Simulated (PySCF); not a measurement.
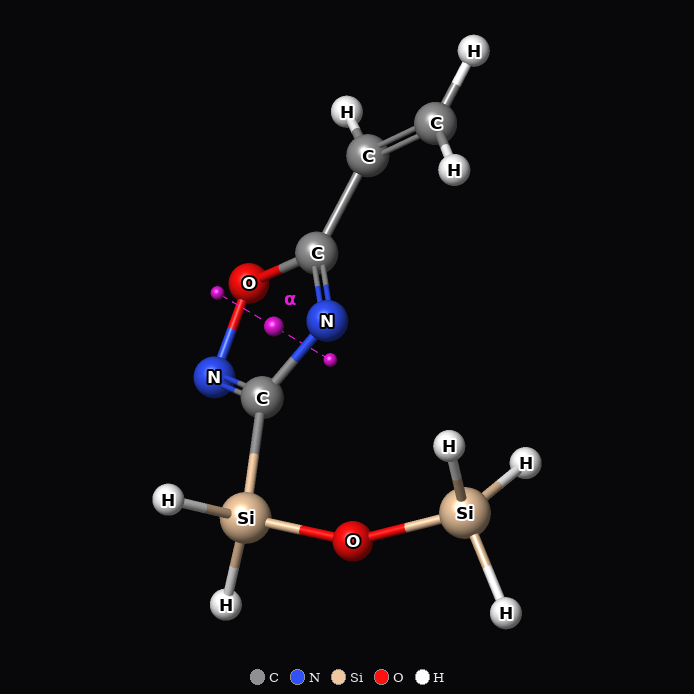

The small points mark where nucleus-independent chemical shifts (NICS) were computed: at the centre of each lettered ring and 1 Å above and below it. The computed structure is the end point of a GFN2-xTB optimisation. No frequency run is at hand to confirm it as a minimum. Properties computed with GIAO PBE0/pcSseg-1 NMR shielding, non-relativistic, gas phase (PySCF 2.14.0).

Give NICS(0), NICS(1) and the out-of-plane component NICS(1)zz for each ring (means of the two sides).

```
ring  members  NICS(0)  NICS(1)  NICS(1)zz
   α    C2N2O    −10.7    −10.9      −27.3
```

Values in ppm.

Question: What do the values say about the ring currents?

Answer: Ring α: diatropic, as in an aromatic ring. NICS is one index among several.

The geometry is semi-empirical. Around Si such bond lengths and angles can be off by a tenth of an ångström or more and by several degrees, and values that hang on the shape move with them.

Run time: the PBE0/pcSseg-1 NMR shielding run behind this (18 atoms in its input) took 94 s of wall time on one thread of Arm Neoverse N1, with a peak memory of 1 GiB. The host was shared with other jobs, which can slow a run.
